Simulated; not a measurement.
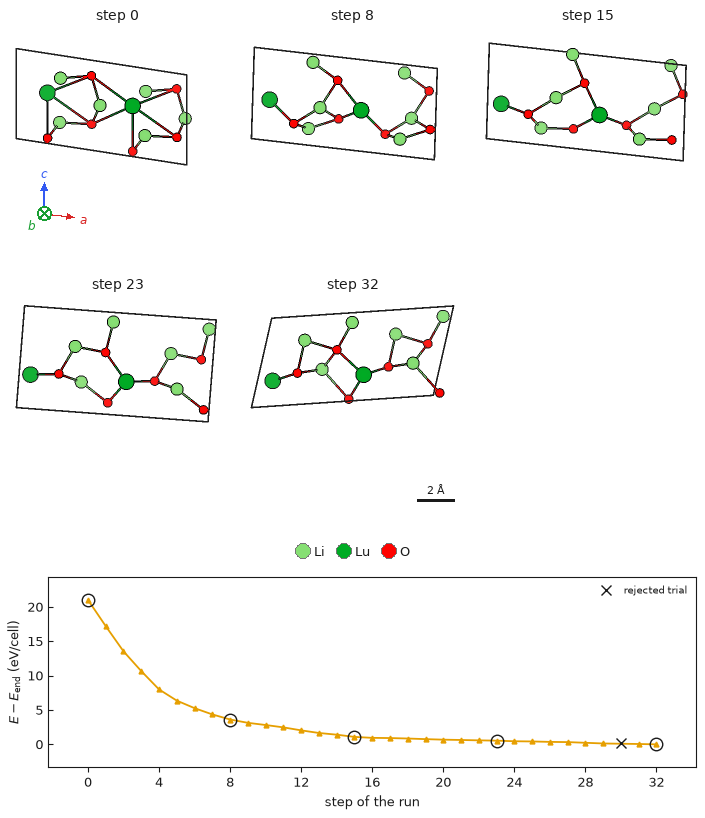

Frames of a relaxation of crystalline Li3LuO3 (built on the In3AsSe3-8 type type), marked on the history of the run. A ball-and-stick model of the conventional cell (2 times the calculation's cell), seen along the b axis. Lengths and directions refer to the drawn axes.

Level of theory: DFT, PBEsol, plane waves, PAW. (plane-wave cutoff 420 eV; k-point mesh 8 × 8 × 4; occupations fermi dirac; smearing width 0.03 eV; no spin polarisation; cell and atoms relaxed; force threshold 0.01 eV/Å; at most 120 steps)

> Describe the path.

The run was cut off at its time limit before the relaxation converged, so the last structure is only a point on the way. The atom that moves furthest relative to the cell is a Li atom (2.70 Å along [−3 0 2]). Largest moves by element: Li 2.70 Å, Lu 1.92 Å, O 1.63 Å. The drawn cell changes as follows: a 9.552 → 10.098 Å (+5.7 %), b 2.843 → 3.078 Å (+8.3 %), c 4.985 → 5.078 Å (+1.9 %), β 98.8° → 73.4°; the volume changes by +13.1 %. Among the contacts that change: Li–O 6.977 → 2.004 Å, Li–Lu 1.789 → 5.680 Å, Lu–O 2.851 → 6.135 Å, Li–Lu 5.276 → 2.703 Å. New bonds form, among them: Li–O (3.31 → 1.93 Å), Li–O (3.42 → 1.86 Å), Li–O (3.44 → 2.05 Å), Li–O (6.98 → 2.00 Å). Bonds break, among them: Li–O (1.81 → 2.88 Å), Li–O (1.82 → 4.35 Å), Lu–O (2.85 → 6.14 Å), Lu–O (2.98 → 4.24 Å). Bond angles that change, for instance: Li–O–Lu 88.3° → 173.8°, O–Lu–O 86.5° → 151.5°, Li–O–Lu 140.5° → 78.1°. The space group stays Cm (No. 8). The energy falls by 21.026 eV per cell of the calculation in 31 accepted moves (32 points after the start). Largest force component: 8.4 eV/Å at the start, 0.22 eV/Å at the end. The pressure goes from 24.02 to −0.61 GPa. The line search rejected the trial step at point 30 of the run. From step 0 to 8: a Li atom moves most (1.29 Å), volume +25.0 %, energy −17.410 eV per cell of the calculation. From step 8 to 15: a Li atom moves most (1.15 Å), volume +6.1 %, energy −2.532 eV per cell of the calculation. From step 15 to 23: a Li atom moves most (1.02 Å), volume +3.3 %, energy −0.545 eV per cell of the calculation. From step 23 to 32: a Li atom moves most (0.69 Å), volume −17.5 %, energy −0.539 eV per cell of the calculation.

```
step  E − E(0), meV/atom  largest force component, eV/Å  pressure, GPa  volume, Å³/atom      note
   0                0.00                         8.4298          24.02            9.555          
   1             -546.15                         6.3371          16.85            9.760          
   2            -1069.51                         4.2009          11.33           10.071          
   3            -1480.87                         3.6539           7.02           10.338          
   4            -1861.58                         2.9114           5.15           10.518          
   5            -2094.51                         2.4467           7.87           10.726          
   6            -2251.30                         1.7522           4.99           11.177          
   7            -2381.43                         1.2379           4.86           11.474          
   8            -2487.18                         1.0583           2.28           11.940          
   9            -2556.37                         0.6532           1.14           12.201          
  10            -2601.63                         1.0407           1.86           12.385          
  11            -2650.76                         0.9880           0.95           12.498          
  12            -2712.91                         0.9090           0.37           12.533          
  13            -2767.41                         0.6987           0.17           12.543          
  15            -2848.93                         0.5166           1.12           12.672          
  16            -2868.61                         0.5451           0.65           12.946          
  17            -2873.02                         0.6772           1.41           12.993          
  18            -2882.39                         0.3208          -0.56           13.234          
  19            -2895.21                         0.2454          -0.12           13.298          
  20            -2906.21                         0.3174          -1.35           13.383          
  22            -2920.51                         0.1104           0.16           13.083          
  23            -2926.84                         0.2538          -1.61           13.093          
  24            -2939.28                         0.4537          -1.05           12.838          
  25            -2943.61                         0.4752          -0.67           12.569          
  26            -2952.49                         0.4045           0.27           12.142          
  27            -2957.11                         0.2362          -0.54           11.974          
  29            -2985.48                         0.5854          -0.43           11.034          
  30            -2984.49                         0.9660           2.86           10.482  rejected
  31            -2996.41                         0.2291          -0.24           10.959          
  32            -3003.78                         0.2205          -0.61           10.804
```

Cost: the PBEsol relaxation behind this (7 atoms in its input) was stopped at its time limit after 5.7 min of wall time on 4 threads of Arm Neoverse V1, with a peak memory of 0.47 GiB. Command: `dft run input.yaml --threads 4 --pin off --max-ram 4608MiB --backend cpu --events-out ev --progress --plain --runs-dir out`. The host was shared, and the program was a development build.
